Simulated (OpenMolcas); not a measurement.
# BN2H5 (SMILES NBN) at MCPF/4-31G (electric field -0.01 a.u., field axis x)

What is the energy change on altering one bond length of BN2H5 at MCPF/4-31G (electric field -0.01 a.u., field axis x)? 

The calculation is run with OpenMolcas 26.06.

6 further runs of the same task are left out: 1 that didn't finish, 5 set aside as unsound or not needed.

## Step 1: The molecule

BN2H5 has 8 atoms, charge 0, and is taken as a singlet. As SMILES, `NBN`. Geometry: relaxed at PBE0-D4/def2-TZVP.

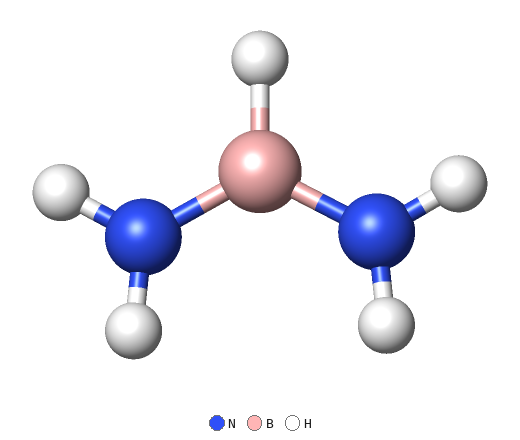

Viewed from a chosen angle; nitrogen blue, boron pink, hydrogen white.

## Step 2: A single-point energy at MCPF/4-31G (electric field -0.01 a.u., field axis x)

Contents of run.input:

```
&GATEWAY
Coord
8
bohr
N     -1.83492407     0.97604354    -1.09811985
B      0.36698481     0.73056812     0.37889009
N      1.60286570    -1.59719652     0.75853607
H     -2.69626123    -0.46203804    -1.99063750
H     -2.69078103     2.64731733    -1.34869754
H      1.22775506     2.58627917     1.35682336
H      3.16850379    -1.73817009     1.81583783
H      1.02990074    -3.25089585     0.02192082
Basis
4-31G
Group
NoSym
&SEWARD
&FFPT
Dipole
X 0.01
&SCF
PrOrbitals
1 1
&MOTRA
Frozen
3
&GUGA
Electrons
18
Spin
1
Inactive
9
Active
0
CIAll
1
&CPF
MCPF
```

Started as:

```bash
export MOLCAS_MEM=1860
pymolcas run.input > run.log
```

The log of the run:

```text
--- Start Module: gateway ---
[...]
--- Stop Module: gateway /rc=_RC_ALL_IS_WELL_ ---
[...]
      Basis functions           37
[...]
       Convergence after  10 Iterations
[...]
::    Total SCF energy                               -136.3920161136
[...]
      Total spin, S                                     0.0000000000
[...]
      *** WARNING: Default frozen orbitals is overwritten by user input.
      *** Default values:   3
[...]
--- Start Module: guga ---
[...]
--- Stop Module: guga /rc=_RC_ALL_IS_WELL_ ---
--- Start Module: cpf ---
[...]
      Active orbitals                            0       0
[...]
      Spin quantum number                      0.0
[...]
     FINAL MCPF ENERGY         -136.68843241
     FINAL CORRELATION ENERGY   -0.29641629  REFERENCE ENERGY    -136.39201611
[...]
      Total electronic charge=   24.000000
      Total            charge=    0.000000
[...]
      Dipole Moment (debye):
      Origin of the operator (angstrom)=    0.0100   -0.0105   -0.0088
                   X= -1.2321E+00               Y= -1.1703E+00               Z= -9.1559E-01           Total=  1.9303E+00
      Quadrupole Moment (debye*angstrom):
[...]
--- Stop Module: cpf /rc=_RC_ALL_IS_WELL_ ---
[...]
```

Run time: 2.4 s. Hardware: 1 thread of Arm Neoverse V1, shared host; peak memory 0.37 GiB.

## Step 3: The distorted shape at the same level

Contents of run.inp:

```
>>> EXPORT MOLCAS_PRINT=2

&GATEWAY
 Coord
 8
 bohr
 N     -1.71130007     0.74320094    -1.06014391
 B      0.49060881     0.49772552     0.41686602
 N      1.60286570    -1.59719652     0.75853607
 H     -2.57263724    -0.69488064    -1.95266156
 H     -2.56715704     2.41447472    -1.31072160
 H      1.35137906     2.35343657     1.39479929
 H      3.16850379    -1.73817009     1.81583783
 H      1.02990074    -3.25089585     0.02192082
 Basis=4-31G
 Group=NoSym

&SEWARD

&FFPT
 Dipole
 X 0.01

&SCF
 PrOrbitals=1 1

&MOTRA
 Frozen=3

&GUGA
 Electrons=18
 Spin=1
 Inactive=9
 Active=0
 CIAll=1

&CPF
 MCPF
```

Started as:

```bash
export MOLCAS_MEM=1860
pymolcas run.inp > run.log
```

The log of the run:

```text
--- Start Module: gateway ---
[...]
--- Stop Module: gateway /rc=_RC_ALL_IS_WELL_ ---
[...]
      Basis functions           37
[...]
       Convergence after  10 Iterations
[...]
::    Total SCF energy                               -136.3693206059
[...]
      Total spin, S                                     0.0000000000
[...]
      *** WARNING: Default frozen orbitals is overwritten by user input.
      *** Default values:   3
[...]
--- Start Module: guga ---
[...]
--- Stop Module: guga /rc=_RC_ALL_IS_WELL_ ---
--- Start Module: cpf ---
[...]
      Active orbitals                            0       0
[...]
      Spin quantum number                      0.0
[...]
     FINAL MCPF ENERGY         -136.66254879
     FINAL CORRELATION ENERGY   -0.29322819  REFERENCE ENERGY    -136.36932061
[...]
      Total electronic charge=   24.000000
      Total            charge=    0.000000
[...]
      Dipole Moment (debye):
      Origin of the operator (angstrom)=    0.0516   -0.0889    0.0040
                   X= -8.4999E-01               Y= -1.5891E+00               Z= -7.3324E-01           Total=  1.9456E+00
      Quadrupole Moment (debye*angstrom):
[...]
--- Stop Module: cpf /rc=_RC_ALL_IS_WELL_ ---
[...]
```

Wall time 2.4 s (1 thread of Arm Neoverse V1, shared host); peak memory 0.37 GiB.

## Step 4: Outcome

At MCPF/4-31G (electric field -0.01 a.u., field axis x), 3 core orbitals frozen:

| quantity | value |
| --- | --- |
| first shape: total energy | -136.68843 Eh |
| first shape: dipole moment (mean-field density) | 1.65 D |
| first shape: HOMO–LUMO gap (Hartree–Fock orbitals) | 16.20 eV |
| first shape: correlation energy (3 core orbitals frozen) | -296.4 mEh |
| distorted shape: total energy | -136.66255 Eh |
| distorted shape: dipole moment (mean-field density) | 1.74 D |
| distorted shape: HOMO–LUMO gap (Hartree–Fock orbitals) | 15.98 eV |
| distorted shape: correlation energy (3 core orbitals frozen) | -293.2 mEh |
| energy change with the B2–N3 bond shortened from 1.409 to 1.268 Å | 0.704 eV |

In words: With the B2–N3 bond shortened from 1.409 to 1.268 Å the energy rises by 0.70 eV (68.0 kJ/mol). The first shape isn't relaxed at this level, so the change isn't measured from a minimum. Mulliken charges (distorted shape) of the mean-field density run from -1.06 on N1 to +0.84 on B2; they depend strongly on the basis.
